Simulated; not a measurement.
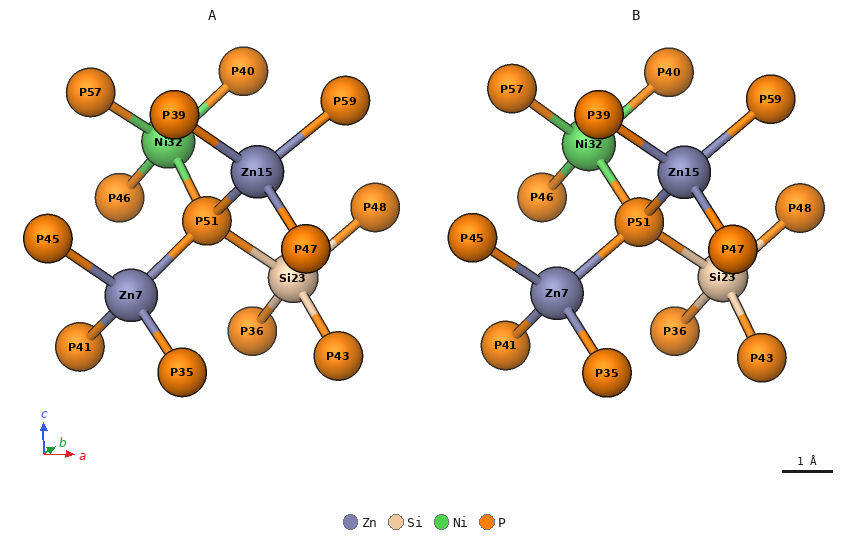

Two geometries of a defect cell of composition Zn16Si15NiP32, drawn at one scale. One is the start of a relaxation, the other its converged end. The picture is a ball-and-stick view of the atoms within 4.2 Å of the atom that moves most (axes of the cell of the calculation (origin shifted)), seen slightly off an axis.

Method: DFT, PBEsol, PAW, plane waves. (plane-wave cutoff 420 eV; k-point mesh 1 × 1 × 1; mesh shifted by (0.25, 0.25, 0.25); collinear spin; atoms relaxed in a fixed cell; force threshold 0.03 eV/Å; at most 80 steps)

Question: Which geometry has the lower energy?

Answer: Structure A is the relaxed one. P51 moves most: 0.19 Å along [−3 1 0]. Largest moves by element: P 0.19 Å, Ni 0.13 Å, Si 0.12 Å, Zn 0.11 Å. The cell stays as it was. Some distances before and after: Ni32–P40 2.277 → 2.157 Å, Ni32–P46 2.261 → 2.144 Å, Si23–P36 2.349 → 2.258 Å, Si23–P48 2.173 → 2.253 Å. Among the angles between lasting bonds that change: Zn7–P51–Ni32 107.0° → 117.8°, P40–Ni32–P46 109.5° → 116.2°, P51–Ni32–P57 110.7° → 104.7°. After 6 geometry steps the energy has fallen by 0.844 eV per cell of the calculation. The largest force component goes from 1.4 to 0.022 eV/Å. The program noted that the starting moments weren't kept. The run took 22 s on 1 × NVIDIA GB300 Max-Q with 8 threads of Arm Neoverse-V2, peak memory 2 GiB.
